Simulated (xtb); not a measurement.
## Molecular dynamics of TiH$_{4}$S$_{4}$

System: TiH$_{4}$S$_{4}$ (Ti(SH)4).
Method: GFN2-xTB (xtb 6.7.1 later snapshot).

The geometry was optimised with GFN2-xTB.

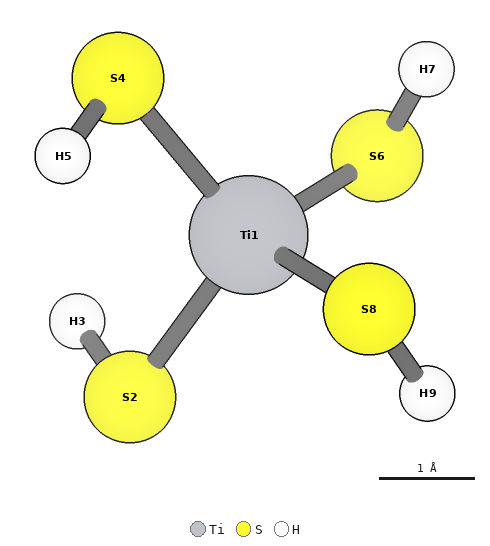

Figure 1. The input geometry (ball-and-stick view, seen at a tilt; atoms are numbered from 1 in the order of the input). Sticks mark near contacts. Bond lengths as drawn: H–S 1.34 Å and S–Ti 2.29 Å.

The input (start.xyz):
```
9
H4S4Ti
Ti    -0.000775     0.000293    -0.000393
S      0.001837    -0.103327     2.290207
H      0.646406     1.070309     2.393449
S      2.157848     0.074385    -0.770077
H      2.450086    -1.113578    -0.216055
S     -1.114831     1.887145    -0.675905
H     -0.903310     1.609573    -1.972724
S     -1.046814    -1.857133    -0.845108
H     -2.190446    -1.567656    -0.203393
```

File detailed.inp:
```
$chrg 0
$spin 0
$md
   temp=200
   time=0.2
   step=2
   dump=20
   hmass=1
   shake=0
   nvt=false
$end
```

Machine: 1 thread of Arm Neoverse V1, 24 GiB of memory available, shared host.

Launch command:
```bash
xtb start.xyz --input detailed.inp --md --gfn2 > out.txt 2> xtb.err
```

Output:
```
* xtb version 6.7.1
   ID    Z sym.   atoms
    1   22 Ti     1
    2   16 S      2, 4, 6, 8
    3    1 H      3, 5, 7, 9

           -------------------------------------------------
          |                Calculation Setup                |
           -------------------------------------------------

          program call               : xtb start.xyz --input detailed.inp --md --gfn2
          coordinate file            : start.xyz
          omp threads                :                     1

           -------------------------------------------------
          |                 G F N 2 - x T B                 |
           -------------------------------------------------

      * Hamiltonian:
        H0-scaling (s, p, d)           1.850000    2.230000    2.230000
        zeta-weighting                 0.500000
      * Dispersion:
        s8                             2.700000
        a1                             0.520000
        a2                             5.000000
        s9                             5.000000
      * Repulsion:
        kExp                           1.500000    1.000000
        rExp                           1.000000
      * Coulomb:
        alpha                          2.000000
        third order                    shell-resolved
        anisotropic                    true
        a3                             3.000000
        a5                             4.000000
        cn-shift                       1.200000
        cn-exp                         4.000000
        max-rad                        5.000000

          ...................................................
          :                      SETUP                      :
          :.................................................:
          :  # basis functions                  54          :
          :  # atomic orbitals                  49          :
          :  # shells                           19          :
          :  # electrons                        32          :
          :  max. iterations                   250          :
          :  Hamiltonian                  GFN2-xTB          :
          :  restarted?                      false          :
          :  GBSA solvation                  false          :
          :  PC potential                    false          :
          :  electronic temp.          300.0000000     K    :
          :  accuracy                    1.0000000          :
          :  -> integral cutoff          0.2500000E+02      :
          :  -> integral neglect         0.1000000E-07      :
          :  -> SCF convergence          0.1000000E-05 Eh   :
          :  -> wf. convergence          0.1000000E-03 e    :
          :  Broyden damping             0.4000000          :
          :  net charge                          0          :
          :  unpaired electrons                  0          :
          ...................................................

 iter      E             dE          RMSdq      gap      omega  full diag
   1    -16.5921152 -0.165921E+02  0.565E+00    1.03       0.0  T
   2    -16.6125789 -0.204637E-01  0.700E+00    2.87       1.0  T
   3    -16.7141407 -0.101562E+00  0.452E+00    2.19       1.0  T
   4    -16.5324776  0.181663E+00  0.824E+00    0.71       1.0  T
   5    -16.7515029 -0.219025E+00  0.541E-01    1.51       1.0  T
   6    -16.7525008 -0.997881E-03  0.263E-01    1.63       1.0  T
   7    -16.7527416 -0.240799E-03  0.604E-02    1.60       1.0  T
   8    -16.7527432 -0.165443E-05  0.309E-02    1.59       1.1  T
   9    -16.7527461 -0.289176E-05  0.708E-03    1.59       4.7  T
  10    -16.7527460  0.928577E-07  0.744E-03    1.59       4.5  T
  11    -16.7527462 -0.202116E-06  0.168E-03    1.59      19.8  T
  12    -16.7527462 -0.167147E-08  0.132E-03    1.59      25.2  T
  13    -16.7527462 -0.462876E-08  0.614E-04    1.59      54.3  T
  14    -16.7527462 -0.132435E-08  0.202E-04    1.59     164.7  T

   *** convergence criteria satisfied after 14 iterations ***

         #    Occupation            Energy/Eh            Energy/eV
      -------------------------------------------------------------
         1        2.0000           -0.7658822             -20.8407
       ...           ...                  ...                  ...
        10        2.0000           -0.4291635             -11.6781
        11        2.0000           -0.4218958             -11.4804
        12        2.0000           -0.4218736             -11.4798
        13        2.0000           -0.4185001             -11.3880
        14        2.0000           -0.4148849             -11.2896
        15        2.0000           -0.4145735             -11.2811
        16        2.0000           -0.4145114             -11.2794 (HOMO)
        17                         -0.3559672              -9.6864 (LUMO)
        18                         -0.3509122              -9.5488
        19                         -0.3322385              -9.0407
        20                         -0.3322266              -9.0403
        21                         -0.3279548              -8.9241
       ...                                ...                  ...
        49                          1.2579540              34.2307
      -------------------------------------------------------------
                  HL-Gap            0.0585441 Eh            1.5931 eV
             Fermi-level           -0.3848146 Eh          -10.4713 eV

 SCC (total)                   0 d,  0 h,  0 min,  0.012 sec
 SCC setup                      ...        0 min,  0.000 sec (  0.643%)
 Dispersion                     ...        0 min,  0.000 sec (  0.227%)
 classical contributions        ...        0 min,  0.000 sec (  0.061%)
 integral evaluation            ...        0 min,  0.002 sec ( 13.728%)
 iterations                     ...        0 min,  0.007 sec ( 60.282%)
 molecular gradient             ...        0 min,  0.003 sec ( 24.137%)
 printout                       ...        0 min,  0.000 sec (  0.809%)

         :::::::::::::::::::::::::::::::::::::::::::::::::::::
         ::                     SUMMARY                     ::
         :::::::::::::::::::::::::::::::::::::::::::::::::::::
         :: total energy             -16.682653911420 Eh    ::
         :: gradient norm              0.000030568704 Eh/a0 ::
         :: HOMO-LUMO gap              1.593067221698 eV    ::
         ::.................................................::
         :: SCC energy               -16.752714781412 Eh    ::
         :: -> isotropic ES            0.040096783692 Eh    ::
         :: -> anisotropic ES          0.001575468266 Eh    ::
         :: -> anisotropic XC          0.003684453672 Eh    ::
         :: -> dispersion             -0.009036499000 Eh    ::
         :: repulsion energy           0.070060869993 Eh    ::
         :: add. restraining           0.000000000000 Eh    ::
         :: total charge               0.000000000000 e     ::
         :::::::::::::::::::::::::::::::::::::::::::::::::::::

           -------------------------------------------------
          |                Property Printout                |
           -------------------------------------------------

    * Orbital Energies and Occupations

         #    Occupation            Energy/Eh            Energy/eV
      -------------------------------------------------------------
         1        2.0000           -0.7658822             -20.8407
       ...           ...                  ...                  ...
         4        2.0000           -0.7603492             -20.6902
         5        2.0000           -0.5290433             -14.3960
         6        2.0000           -0.5270383             -14.3414
         7        2.0000           -0.5269942             -14.3402
         8        2.0000           -0.5207475             -14.1703
         9        2.0000           -0.5133835             -13.9699
        10        2.0000           -0.4291635             -11.6781
        11        2.0000           -0.4218958             -11.4804
        12        2.0000           -0.4218736             -11.4798
        13        2.0000           -0.4185001             -11.3880
        14        2.0000           -0.4148849             -11.2896
        15        2.0000           -0.4145735             -11.2811
        16        2.0000           -0.4145114             -11.2794 (HOMO)
        17                         -0.3559672              -9.6864 (LUMO)
        18                         -0.3509122              -9.5488
        19                         -0.3322385              -9.0407
        20                         -0.3322266              -9.0403
        21                         -0.3279548              -8.9241
        22                         -0.1894384              -5.1549
        23                         -0.1862060              -5.0669
        24                         -0.1861559              -5.0656
        25                         -0.1827706              -4.9734
        26                         -0.0723514              -1.9688
        27                         -0.0441845              -1.2023
       ...                                ...                  ...
        49                          1.2579540              34.2307
      -------------------------------------------------------------
                  HL-Gap            0.0585441 Eh            1.5931 eV
             Fermi-level           -0.3848146 Eh          -10.4713 eV

     #   Z          covCN         q      C6AA      α(0)
     1  22          3.321     0.672   107.141    25.273
     2  16          1.752    -0.355   156.575    21.062
     3   1          0.922     0.187     1.166     1.689
     4  16          1.752    -0.355   156.575    21.062
     5   1          0.922     0.187     1.166     1.689
     6  16          1.752    -0.355   156.577    21.062
     7   1          0.922     0.187     1.167     1.689
     8  16          1.752    -0.355   156.578    21.062
     9   1          0.922     0.187     1.167     1.689

 Mol. C6AA /au·bohr⁶  :       4100.673211
 Mol. C8AA /au·bohr⁸  :     222203.151021
 Mol. α(0) /au        :        116.277197

Wiberg/Mayer (AO) data.
largest (>0.10) Wiberg bond orders for each atom

 ---------------------------------------------------------------------------
     #   Z sym  total        # sym  WBO       # sym  WBO       # sym  WBO
 ---------------------------------------------------------------------------
     1  22      4.980 --     4      1.200     2      1.200     6      1.199
                             8      1.199
     2  16      2.263 --     1      1.200     3      0.915
     3   1      0.965 --     2      0.915
     4  16      2.263 --     1      1.200     5      0.915
     5   1      0.965 --     4      0.915
     6  16      2.263 --     1      1.199     7      0.915
     7   1      0.965 --     6      0.915
     8  16      2.263 --     1      1.199     9      0.915
     9   1      0.965 --     8      0.915
 ---------------------------------------------------------------------------

Topologies differ in total number of bonds
Writing topology from bond orders to xtbtopo.mol

molecular dipole:
                 x           y           z       tot (Debye)
 q only:        0.002      -0.001       0.001
   full:        0.001      -0.001       0.000       0.004
molecular quadrupole (traceless):
                xx          xy          yy          xz          yz          zz
 q only:        2.344      -0.058      -2.329       3.289      -0.054      -0.015
  q+dip:        2.848      -0.071      -2.830       3.996      -0.065      -0.018
   full:        2.446      -0.057      -2.433       3.428      -0.058      -0.013

           -------------------------------------------------
          | TOTAL ENERGY              -16.682653911420 Eh   |
          | GRADIENT NORM               0.000030568704 Eh/α |
          | HOMO-LUMO GAP               1.593067221698 eV   |
           -------------------------------------------------
           -------------------------------------------------
          |               Molecular Dynamics                |
           -------------------------------------------------
 trajectories on xtb.trj or xtb.trj.<n>

 MD time /ps        :    0.20
 dt /fs             :    2.00
 SCC accuracy       :    2.00
 temperature /K     :  200.00
 max steps          :   100
 block length (av.) :  2500
 dumpstep(trj) /fs  :   20.00    10
 dumpstep(coords)/fs: 1000.00   500
 H atoms mass (amu) :     1
 # deg. of freedom  :    27
 SHAKE off
         time (ps)    <Epot>      Ekin   <T>   T     Etot       error
      0    0.00      0.00000   0.0399    0.    0.   -16.64275    0.0000
 average properties
 Epot               :  -16.498530486978837
 Epot (accurate SCC):  -16.663337262034450
 Ekin               :   1.7122282388529336E-002
 Etot               :  -16.481408204590306
 T                  :   400.50327719770820
 normal exit of md()

------------------------------------------------------------------------
------------------------------------------------------------------------
 total:
 *  cpu-time:     0 d,  0 h,  0 min,  0.995 sec
 * ratio c/w:     1.000 speedup
 SCF:
 *  cpu-time:     0 d,  0 h,  0 min,  0.012 sec
 * ratio c/w:     1.000 speedup
 MD:
 *  cpu-time:     0 d,  0 h,  0 min,  0.975 sec
 * ratio c/w:     1.000 speedup
```

Standard error:
```
normal termination of xtb
```

Trajectory as extended XYZ (Å, eV, eV/Å), 10 frames, from step=0 to step=9:
```
9
Properties=species:S:1:pos:R:3 step=0 time_fs=0.0 energy=-453.95814
Ti   -0.0008    0.0003   -0.0004
S     0.0018   -0.1033    2.2902
H     0.6464    1.0703    2.3935
S     2.1578    0.0744   -0.7701
H     2.4501   -1.1136   -0.2160
S    -1.1148    1.8872   -0.6759
H    -0.9033    1.6096   -1.9727
S    -1.0468   -1.8571   -0.8451
H    -2.1904   -1.5677   -0.2034
9
Properties=species:S:1:pos:R:3 step=1 time_fs=20.0 energy=-453.19616
Ti    0.0404   -0.0228   -0.0123
S     0.0001   -0.0883    2.2719
H     0.8214    1.0045    2.7743
S     2.1321    0.0620   -0.7574
H     2.9996   -0.9338   -0.4188
S    -1.1613    1.8212   -0.6725
H    -0.3841    1.2433   -1.8456
S    -1.0872   -1.7791   -0.8695
H    -1.6115   -1.2023    0.2485
9
Properties=species:S:1:pos:R:3 step=2 time_fs=40.0 energy=-453.70821
Ti    0.0602   -0.0275    0.0080
S    -0.0123   -0.0811    2.2887
H     0.8667    0.7965    2.3085
S     2.1969    0.0912   -0.7832
H     2.5919   -1.0375   -0.0961
S    -1.1689    1.7395   -0.6882
H    -0.5343    1.7221   -1.8919
S    -1.1347   -1.7126   -0.8691
H    -1.9555   -1.8266    0.2432
9
Properties=species:S:1:pos:R:3 step=3 time_fs=60.0 energy=-453.19016
Ti    0.0819   -0.0219    0.0388
S    -0.0265   -0.0843    2.3160
H     1.0846    0.8711    1.9787
S     2.2777    0.1136   -0.8089
H     2.0662   -0.8716   -0.0100
S    -1.1783    1.7057   -0.7093
H    -0.7786    2.1112   -1.9302
S    -1.2031   -1.7107   -0.8745
H    -2.0834   -2.3148   -0.1478
9
Properties=species:S:1:pos:R:3 step=4 time_fs=80.0 energy=-453.58810
Ti    0.1027   -0.0285    0.0349
S    -0.0220   -0.0716    2.3334
H     1.0480    0.8833    2.4726
S     2.2801    0.1216   -0.8014
H     2.5797   -1.1030   -0.1809
S    -1.2134    1.7388   -0.7098
H    -0.4191    1.6815   -1.9346
S    -1.2396   -1.7461   -0.9177
H    -1.8416   -1.9371    0.3239
9
Properties=species:S:1:pos:R:3 step=5 time_fs=100.0 energy=-453.34787
Ti    0.0874   -0.0455   -0.0036
S    -0.0091   -0.0601    2.3462
H     0.8255    0.7806    2.8295
S     2.2454    0.1132   -0.7707
H     3.0743   -0.9522   -0.6462
S    -1.2002    1.7695   -0.7063
H    -0.4925    1.3728   -1.6907
S    -1.2233   -1.7601   -0.9133
H    -1.5538   -1.4990    0.3837
9
Properties=species:S:1:pos:R:3 step=6 time_fs=120.0 energy=-453.65833
Ti    0.0461   -0.0614   -0.0261
S    -0.0160   -0.0771    2.3293
H     0.9911    1.0071    2.4053
S     2.2232    0.1396   -0.7595
H     2.5793   -1.1642   -0.6601
S    -1.1291    1.7707   -0.6880
H    -0.9967    1.7347   -2.0694
S    -1.1606   -1.7467   -0.8569
H    -2.0965   -1.8879    0.0673
9
Properties=species:S:1:pos:R:3 step=7 time_fs=140.0 energy=-453.36471
Ti    0.0235   -0.0505    0.0007
S    -0.0126   -0.0826    2.2592
H     0.7833    0.8398    1.9122
S     2.1938    0.1613   -0.7554
H     1.7840   -1.2825   -0.5537
S    -1.0594    1.8110   -0.6717
H    -1.3942    1.6953   -1.9989
S    -1.1186   -1.8092   -0.8258
H    -2.3690   -1.8926   -0.3087
9
Properties=species:S:1:pos:R:3 step=8 time_fs=160.0 energy=-453.66897
Ti    0.0089   -0.0269    0.0108
S    -0.0074   -0.0809    2.2064
H     0.8352    1.0051    2.2515
S     2.1290    0.1449   -0.7427
H     2.0379   -1.2320   -0.7332
S    -1.0246    1.9044   -0.6524
H    -1.3020    1.0567   -1.6048
S    -1.0923   -1.9310   -0.8356
H    -2.1105   -1.2127   -0.3618
9
Properties=species:S:1:pos:R:3 step=9 time_fs=180.0 energy=-453.42946
Ti   -0.0312   -0.0216   -0.0461
S     0.0031   -0.0786    2.2623
H     0.7914    1.0304    2.7077
S     2.0952    0.1119   -0.7430
H     2.6878   -1.0505   -0.9161
S    -1.0004    1.9810   -0.6351
H    -1.3725    1.0499   -1.7354
S    -1.0490   -1.9921   -0.8244
H    -2.1454   -1.1791   -0.4780
```

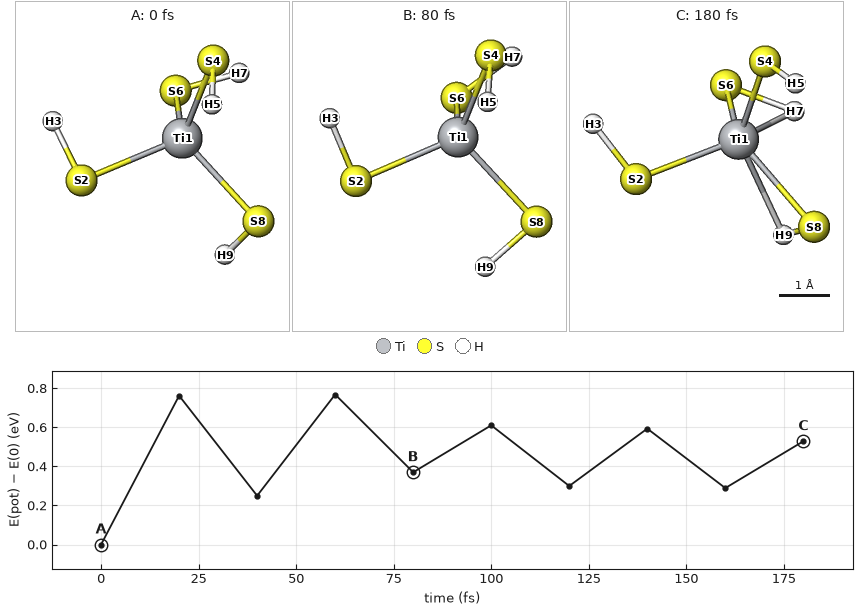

Figure 2. Frames of the molecular dynamics (ball-and-stick, seen at a tilt) above the curves, on which the letters mark them. The trajectory kept here has 10 frames over 180 fs. The potential energy ends 0.529 eV above its first value. After an unweighted best fit of the last frame on the first, the root-mean-square displacement is 0.38 Å, and H7 has moved furthest (0.68 Å).

Summary:

| quantity | value |
| --- | --- |
| outcome | finished |
| trajectory | 10 frames kept, 180 fs |
| electrons treated | 32 |
| potential energy (first step) | −16.682654 hartree |
| dispersion energy (first step) | −0.009036 hartree |
| basis functions (first step) | 54 |
| wall time | 1.1 s |
| peak memory | 0.073 GiB |

Remarks:

Settings chosen away from the usual ones: method = gfn2-xtb; task = md; geo = {"prev": "A"}; x = {"md_temperature": 200, "md_time": 0.2, "time_step": 2, "md_dump": 20, "hydrogen_mass": 1, "shake": 0, "nvt": "false"}. These settings are looser than, or depart from, a standard set-up, so the numbers are not reference values for this system. So short a trajectory is not equilibrated.
